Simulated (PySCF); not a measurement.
C$_{2}$H$_{10}$N$_{2}$O$_{2}$Si

| atom | x (Å) | y (Å) | z (Å) |
| --- | --- | --- | --- |
| C | -2.3886 | -0.4982 | -0.1228 |
| N | -0.9759 | -0.7412 | -0.3013 |
| Si | 0.2406 | 0.4708 | -0.1260 |
| N | -0.2085 | 1.9316 | -0.9359 |
| O | 0.4799 | 0.8126 | 1.4521 |
| O | 1.6469 | -0.0887 | -0.7216 |
| C | 2.4834 | -1.0392 | -0.1250 |
| H | -2.8666 | -0.1140 | -1.0322 |
| H | -2.8931 | -1.4215 | 0.1729 |
| H | -2.5235 | 0.2413 | 0.6628 |
| H | -0.8143 | -1.4350 | -1.0161 |
| H | 0.4187 | 2.7148 | -0.8445 |
| H | -0.4966 | 1.8542 | -1.8969 |
| H | -0.2354 | 1.1873 | 1.9568 |
| H | 2.0134 | -2.0250 | -0.1294 |
| H | 2.7040 | -0.7614 | 0.9064 |
| H | 3.4086 | -1.0761 | -0.7011 |

Geometry: GFN2-xTB.

The calculation used PySCF, PBE0/pcSseg-1, SCF density, gas phase, non-relativistic.

> Predict the electron density and electron localisation function between the atoms.

C–N (1.44 Å): ρ at the midpoint is about 1.9 e/Å³; the ELF peaks at about 0.90 between the atoms, as expected for localised, covalent bonding.
O–H (0.95 Å): ρ is about 3.7 e/Å³ halfway; the ELF climbs to about 1 towards the hydrogen, as it does in any bond to H; an ordinary covalent bond to hydrogen.
N–H (1.01 Å): ρ is about 2.8 e/Å³ halfway; the ELF climbs to about 1 towards the hydrogen (an ordinary covalent bond to hydrogen).

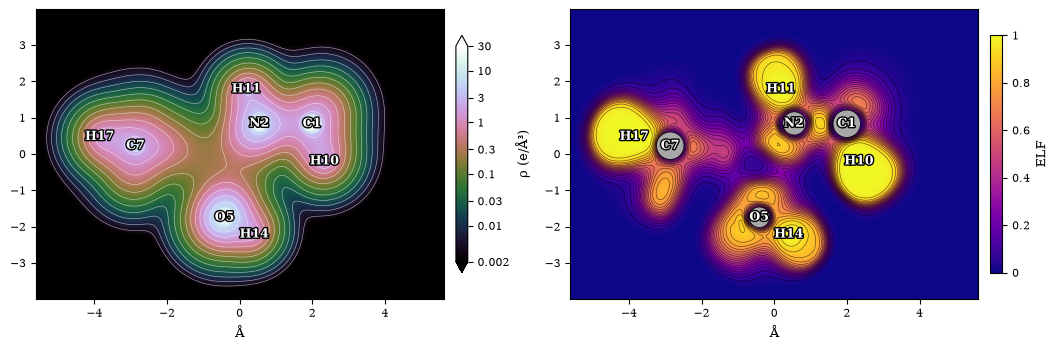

Computed electron density and electron localisation function on the plane of atoms C1, N2 and H11, in this order. Grey discs cover the atomic cores in the ELF map. 

Run time: the PBE0/pcSseg-1 NMR shielding run behind this (17 atoms in its input) took 56 s of wall time on one thread of Arm Neoverse N1, with a peak memory of 0.8 GiB. The host was shared with other jobs.
